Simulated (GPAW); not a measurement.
# N2 in line between two Ta chains: transmission at several levels, part 2 of 2

Wanted: the zero-bias transmission of N2 in line between two Ta chains on a ladder of levels, with run times.

GPAW 26.7.0; GPAW LCAO, PAW setups; Landauer transmission from Green's functions with principal layers (ASE), zero bias.

So far, transmission at the Fermi level (one spin): step 2 (GPAW, dzp, PBE, GPAW) 1.91; step 3 (basis szp(dzp), PBE, GPAW) 1.88; step 4 (basis sz(dzp), PBE, GPAW) 1.86; step 5 (RPBE) 1.91.

### 8. Basis sz(dzp), smearing 0.05, broadening 1e-06

A smaller basis is cheaper in every inversion. Smearing helps the SCF of a metal converge, but it blurs occupations at band edges near the Fermi level. The broadening keeps the Green's functions finite; too large a value absorbs electrons where channels are open and leaks them where none are.

This step: GPAW LCAO, PAW setups; Landauer transmission from Green's functions with principal layers (ASE), zero bias (GPAW 26.7.0).

File run.py:

```python
import json
import numpy as np
from ase import Atoms
from ase.transport.calculators import TransportCalculator
from gpaw import GPAW, FermiDirac
from gpaw.lcao.tools import get_lcao_hamiltonian
from scipy.linalg import eigh

# The junction with lead layers at both ends, along the third cell vector
device = Atoms(
    ['Ta', 'Ta', 'Ta', 'Ta', 'Ta', 'Ta', 'Ta', 'N', 'N', 'Ta', 'Ta', 'Ta', 'Ta', 'Ta', 'Ta', 'Ta'],
    positions=[
        [4.50000, 4.50000, 1.20000],
        [4.50000, 4.50000, 3.60000],
        [4.50000, 4.50000, 6.00000],
        [4.50000, 4.50000, 8.40000],
        [4.50000, 4.50000, 10.80000],
        [4.50000, 4.50000, 13.20000],
        [4.50000, 4.50000, 15.60000],
        [4.50000, 4.50000, 17.32140],
        [4.50000, 4.50000, 18.46140],
        [4.50000, 4.50000, 20.18280],
        [4.50000, 4.50000, 22.58280],
        [4.50000, 4.50000, 24.98280],
        [4.50000, 4.50000, 27.38280],
        [4.50000, 4.50000, 29.78280],
        [4.50000, 4.50000, 32.18280],
        [4.50000, 4.50000, 34.58280]],
    cell=[[9.0, 0.0, 0.0], [0.0, 9.0, 0.0], [0.0, 0.0, 35.7828]],
    pbc=True)

# One principal layer of the lead: the first 5 atoms of the device
lead = Atoms(
    ['Ta', 'Ta', 'Ta', 'Ta', 'Ta'],
    positions=[
        [4.50000, 4.50000, 1.20000],
        [4.50000, 4.50000, 3.60000],
        [4.50000, 4.50000, 6.00000],
        [4.50000, 4.50000, 8.40000],
        [4.50000, 4.50000, 10.80000]],
    cell=[[9.0, 0.0, 0.0], [0.0, 9.0, 0.0], [0.0, 0.0, 12.0]],
    pbc=True)

settings = dict(mode='lcao', basis='sz(dzp)', xc='PBE', h=0.18,
                occupations=FermiDirac(0.05), maxiter=250,
                mixer=dict(beta=0.1, nmaxold=8, weight=100.0),
                convergence=dict(density=0.0001))
energies = np.arange(-2, 2 + 1e-9, 0.05)
eta = 1e-06
n1, n2 = 1, 1
# k and -k transmit alike, so half of the mesh across the current serves
mesh = [(i, j) for i in range(n1) for j in range(n2) if (i, j) <= (-i % n1, -j % n2)]
weights = np.array([1 if (i, j) == (-i % n1, -j % n2) else 2 for i, j in mesh]) / (n1 * n2)

# [... helper functions left out ...]
fermi_lead = ground_state(lead, (1, 1, 10), 'lead.txt')
fermi_device = ground_state(device, (1, 1, 2), 'device.txt')
# [... loop over the mesh left out, but for ...]
        # Shift the lead onto the potential of the device's first layer
        shift = ((H[:, 0, 0] - H0[:, 0, 0]) / S0[0, 0]).real.mean()
# [...]
kT = 8.617333e-5 * 500
bias = [0.1, 0.2, 0.5, 1.0, 1.5, 2.0]
# [... integrals and printing left out ...]
```

Started as:

```sh
> OMP_NUM_THREADS=1 OPENBLAS_NUM_THREADS=1 python run.py
```

The program printed:

```text
basis functions: device 190, principal layer 65
Fermi level: lead -2.3477 eV, device -2.3781 eV; lead shifted by 0.0432 eV
largest coupling past the next layer 9.07e-08 eV, largest misfit of the first layer 0.094 eV
  E-E_F (eV)   T (one spin)  [channel counts left out]
    -2.000    1.1742e+00
    -1.950    1.3104e+00
    -1.900    1.4047e+00
    -1.850    1.4601e+00
    -1.800    1.4869e+00
    -1.750    1.4970e+00
    -1.700    1.5009e+00
    -1.650    1.5059e+00
    -1.600    1.5370e+00
    -1.550    1.5595e+00
    -1.500    1.5944e+00
    -1.450    1.6391e+00
    -1.400    1.6909e+00
    -1.350    1.7463e+00
    -1.300    1.8014e+00
    -1.250    1.8525e+00
[...]
1.650    4.5931e-02
     1.700    4.5492e-02
     1.750    4.4695e-02
     1.800    4.3467e-02
     1.850    4.1891e-02
     1.900    4.0263e-02
     1.950    3.8981e-02
     2.000    3.8184e-02
conductance at 500 K: 1.87 G0 a cell; thermopower 0.1067 uV/K
current from the zero-bias T(E) at 0.1 V: 14.488 uA
current from the zero-bias T(E) at 0.2 V: 28.97 uA
current from the zero-bias T(E) at 0.5 V: 72.398 uA
current from the zero-bias T(E) at 1.0 V: 145.03 uA
current from the zero-bias T(E) at 1.5 V: 218.08 uA
current from the zero-bias T(E) at 2.0 V: 291.89 uA
```

The job ended after 2.1 min (1 thread of Arm Neoverse V1, shared host; peak memory 1.9 GiB).

This step gave:

```yaml
conductance: 1.870 G₀
largest_coupling_past_the_next_principal_layer: 9.07e-8 eV
largest_misfit_of_the_first_principal_layer: 0.09387 eV
shift_that_aligns_the_lead: 0.04322 eV
basis_functions_of_the_junction: 190
basis_functions_of_a_principal_layer: 65
transmission_at_the_fermi_level_one_spin: 1.870
```

One spin. Transmission, zone mean against energy, zero at the Fermi level:

| energy (eV) | transmission, zone mean |
| --- | --- |
| -2.0000 | 1.17 |
| -1.7500 | 1.50 |
| -1.5000 | 1.59 |
| -1.2500 | 1.85 |
| -1.0000 | 2.00 |
| -0.8500 | 2.01 |
| -0.7500 | 2.00 |
| -0.5000 | 1.94 |
| -0.2500 | 1.88 |
| 0.0000 | 1.87 |
| 0.2500 | 1.86 |
| 0.5000 | 1.82 |
| 0.7500 | 1.78 |
| 1.0000 | 1.86 |
| 1.2500 | 1.82 |
| 1.4000 | 2.05 |
| 1.5000 | 0.0464 |
| 1.7500 | 0.0447 |
| 2.0000 | 0.0382 |

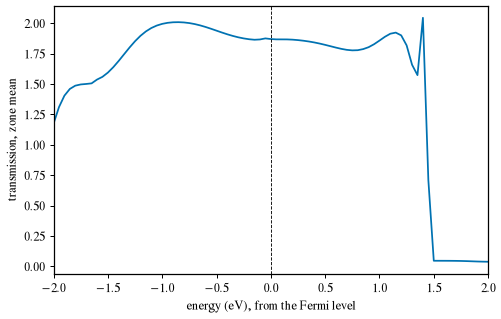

Transmission, zone mean against energy.

Not self-consistent under bias; the bias window is split evenly. Table of current through one cell, from the zero-bias transmission by bias:

| bias (V) | current through one cell, from the zero-bias transmission (μA) |
| --- | --- |
| 0.100 | 14.5 |
| 0.200 | 29.0 |
| 0.500 | 72.4 |
| 1.000 | 145 |
| 1.500 | 218 |
| 2.000 | 292 |

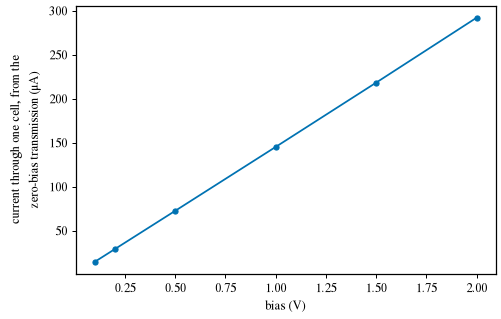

Current through one cell, from the zero-bias transmission against bias.

Transmission of the three most open eigenchannels against energy, zero at the Fermi level:

| energy (eV) | channel 1 | channel 2 | channel 3 |
| --- | --- | --- | --- |
| -2.000 | 0.583 | 0.583 | 0.00812 |
| -1.800 | 0.743 | 0.743 | 8.5e-4 |
| -1.600 | 0.759 | 0.759 | 0.0138 |
| -1.400 | 0.832 | 0.832 | 0.0192 |
| -1.200 | 0.931 | 0.931 | 0.0257 |
| -1.000 | 0.977 | 0.977 | 0.0320 |
| -0.800 | 0.979 | 0.979 | 0.0385 |
| -0.600 | 0.957 | 0.957 | 0.0435 |
| -0.400 | 0.925 | 0.925 | 0.0469 |
| -0.200 | 0.902 | 0.902 | 0.0495 |
| 0.000 | 0.896 | 0.896 | 0.0520 |
| 0.200 | 0.896 | 0.896 | 0.0535 |
| 0.400 | 0.887 | 0.887 | 0.0529 |
| 0.600 | 0.867 | 0.867 | 0.0497 |
| 0.800 | 0.859 | 0.859 | 0.0451 |
| 1.000 | 0.902 | 0.902 | 0.0407 |
| 1.200 | 0.926 | 0.926 | 0.0378 |
| 1.400 | 0.999 | 0.999 | 0.0362 |
| 1.600 | 0.0352 | 0.0105 | 2.2e-4 |
| 1.800 | 0.0347 | 0.00855 | 1.3e-4 |
| 2.000 | 0.0363 | 0.00169 | 1.2e-4 |

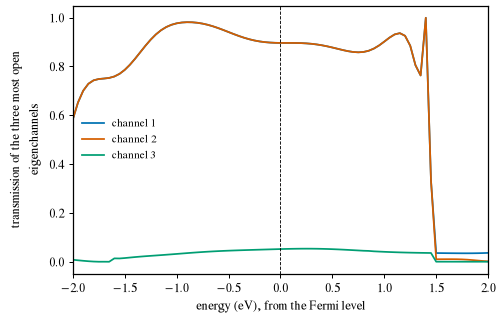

Transmission of the three most open eigenchannels, plotted against energy.

The conductance, 1.87 G₀, lies 1.9 % below that of the dzp run.

### 9. A second varied run

A last run, with other settings again.

Edit run.py of step 8 so:

```diff
@@ -43,8 +43,8 @@
 
-settings = dict(mode='lcao', basis='sz(dzp)', xc='PBE', h=0.18,
-                occupations=FermiDirac(0.05), maxiter=250,
-                mixer=dict(beta=0.1, nmaxold=8, weight=100.0),
+settings = dict(mode='lcao', basis='dzp', xc='PBE', h=0.18,
+                occupations=FermiDirac(0.1), maxiter=60,
+                mixer=dict(beta=0.7, nmaxold=1, weight=1.0),
                 convergence=dict(density=0.0001))
 energies = np.arange(-2, 2 + 1e-9, 0.05)
-eta = 1e-06
+eta = 0.0001
 n1, n2 = 1, 1
```

The program printed:

```text
gpaw.KohnShamConvergenceError
```

Run time: 3.8 min. Hardware: 1 thread; peak memory 0.63 GiB.

The run stopped without converging, so none of its numbers is a property of the system.

The fault put into the input: mixing far too strong, under a cap of 60 iterations, which ended the run (beta = 0.7, nmaxold = 1 and weight = 1.0).

### 10. Outcome

```
conductance                                        : 1.91 G₀
transmission at the Fermi level, mean of the spins : 1.91
```

What this shows: In the dzp basis the junction conducts 1.91 G₀ at 500 K, with T = 1.91 a spin at the Fermi level; the sz basis reaches that conductance within 10 %. At the Fermi level the three most open eigenchannels pass 0.91, 0.91 and 0.045. Measured against the first run (dzp), the nearest curve is that of dzp-RPBE (r.m.s. 0.075) and the farthest that of sz (0.31). Over the compared runs wall time goes from 134 s (sz) to 299 s (dzp-RPBE), on a shared host. The geometry was built from estimated bond lengths and not relaxed, so the numbers describe this model structure. The run had no spin polarisation, so a magnetic state, which chains and small molecules with open shells often have, wasn't tested. Spin-orbit coupling is left out, which matters for the heavy atoms here. An evenly spaced straight chain is an idealisation: free chains tend to dimerise, zigzag or, where a band edge lies near the Fermi level, turn magnetic. The currents use the zero-bias T(E) throughout, which holds only while the bias is small against the distance to the nearest feature. The thermopower isn't quoted: it samples T(E) farther from the Fermi level than the conductance does, and the energy grid wasn't tested for it.

[Logs are printed without paths, hosts, clocks, repeated set-up lines and the standing remarks that a program may print on its own settings, such as how far it seeks lower states.]

[Hosts, paths, dates, database ids (printed as entryN), source tags and the programs' standing remarks are cut or masked in the printed files.]
